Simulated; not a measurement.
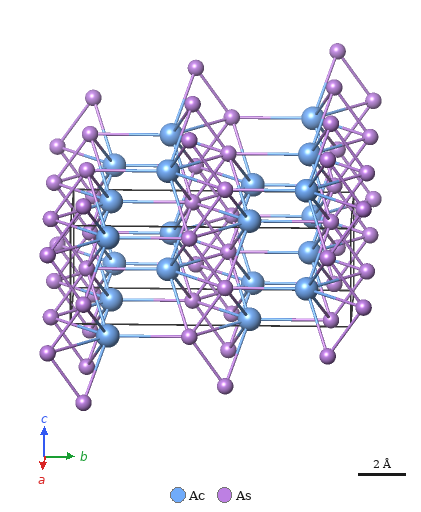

This is the input geometry for a relaxation of a crystal of AcAs (built on the CrB type) (coarse preliminary run). Style: ball-and-stick. Shown: the conventional cell (2 times the calculation's cell), repeated 2 × 1 × 2 with one cell outlined, from a free direction. Lengths and directions refer to the drawn axes.

The calculation used DFT PBE, scalar-relativistic, plane waves, PAW.

Input
```yaml
crystal:
  lattice:
    - [2.2587972054, -5.9689523894, 0.0]
    - [2.2587972054, 5.9689523894, 0.0]
    - [0.0, 0.0, 4.4514581148]
  atoms:
    - { symbol: Ac, position: [0.85475, 0.14525, 0.25] }
    - { symbol: Ac, position: [0.14525, 0.85475, 0.75] }
    - { symbol: As, position: [0.564, 0.436, 0.25] }
    - { symbol: As, position: [0.436, 0.564, 0.75] }
basis:
  ecutwfc: 600
  ecutrho_ratio: 5
kpoints:
  mp_grid: { grid: [4, 4, 4] }
hamiltonian:
  xc: pbe
scf:
  occupations: { method: gaussian, width: 0.05 }
output:
  forces: true
  stress: true
  eigenvalues: true
relax:
  f_tol: 0.04
  max_steps: 40
  cell: { stress_tol: 0.4, fix: [volume] }
```

Question: Where does the relaxation end?

Answer: The energy falls by 1.597 eV per cell of the calculation in 5 accepted moves (6 points after the start). Largest force component: 1.3 eV/Å at the start, 0.0059 eV/Å at the end. The pressure goes from 0.69 to 2.59 GPa. At 1 point the geometry stayed and the basis and grid were re-selected for the new cell (energy shift of 0.1 meV per cell of the calculation at most each time). The largest moves relative to the cell, 0.63 Å, are those of As3 and As4. As3 goes along −b. By element the largest moves are As 0.63 Å, Ac 0.26 Å. The drawn cell changes at constant volume: a 4.518 → 4.181 Å (−7.5 %), b 11.938 → 11.915 Å (−0.2 %), c 4.451 → 4.820 Å (+8.3 %). Near-neighbour distances that change, for instance: As3–As4 2.700 → 3.684 Å, Ac1–As3 3.471 → 3.094 Å, Ac1–As3 (another image) 3.368 → 3.545 Å, Ac1–As4 3.316 → 3.191 Å. The space group stays Cmcm (No. 63). The run took about 100 core-seconds on a shared host.

History of the run:

```json
{"step": "0", "E − E(0), meV/atom": "0.00", "largest force component, eV/Å": "1.3482", "pressure, GPa": "0.69", "note": ""}
{"step": "1", "E − E(0), meV/atom": "-188.48", "largest force component, eV/Å": "1.4550", "pressure, GPa": "1.24", "note": ""}
{"step": "2", "E − E(0), meV/atom": "-313.24", "largest force component, eV/Å": "0.8135", "pressure, GPa": "1.65", "note": ""}
{"step": "3", "E − E(0), meV/atom": "-393.38", "largest force component, eV/Å": "0.2104", "pressure, GPa": "2.41", "note": ""}
{"step": "4", "E − E(0), meV/atom": "-397.09", "largest force component, eV/Å": "0.1873", "pressure, GPa": "2.43", "note": ""}
{"step": "5", "E − E(0), meV/atom": "-399.27", "largest force component, eV/Å": "0.0061", "pressure, GPa": "2.59", "note": ""}
{"step": "6", "E − E(0), meV/atom": "-399.29", "largest force component, eV/Å": "0.0059", "pressure, GPa": "2.59", "note": "same geometry, new basis"}
```

Final geometry:

```
CELL_PARAMETERS angstrom
2.09036 -5.95733 0.00000
2.09036 5.95733 0.00000
0.00000 0.00000 4.81952
ATOMIC_POSITIONS crystal
Ac 0.87656 0.12344 0.25000
Ac 0.12344 0.87656 0.75000
As 0.61691 0.38309 0.25000
As 0.38309 0.61691 0.75000
```

The end point in the same view:

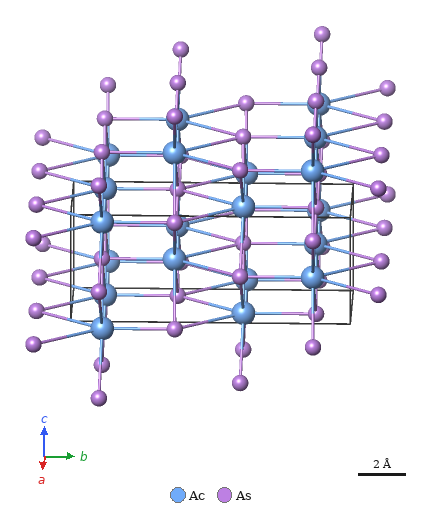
